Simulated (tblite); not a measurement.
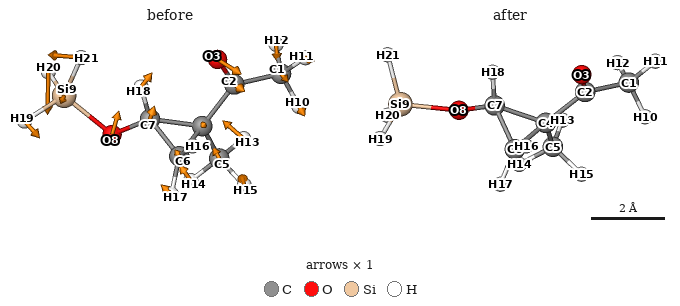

The structure of C₆H₁₂O₂Si before (left) and after (right) a relaxation, at one scale. The orange arrows give the displacements, at their true length.

The picture is a ball-and-stick view, seen at a tilt.

Theory: GFN2-xTB geometry optimisation, gas phase in tblite. 

Q: Summarise the run.

A: H20 moves most after the best rigid fit: 1.23 Å. By element the largest moves are H 1.23 Å, O 0.93 Å, C 0.47 Å, Si 0.28 Å. Near-neighbour distances that change, for instance: O8–Si9 1.721 → 1.624 Å, C1–C2 1.463 → 1.507 Å, C1–H11 1.131 → 1.087 Å, C4–C7 1.488 → 1.527 Å. Among the angles between lasting bonds that change: C7–O8–Si9 106.4° → 130.1°, O8–Si9–H20 111.2° → 98.4°, C5–C4–C6 110.9° → 117.8°. Among other motions, torsion angles change about O8–Si9 by about 55°, C7–O8 by about 40°, C1–C2 by about 30°. Over 115 geometry steps the energy falls by 110.9 kJ/mol. The run took 1.6 s on 1 thread of Arm Neoverse N1 (shared host).
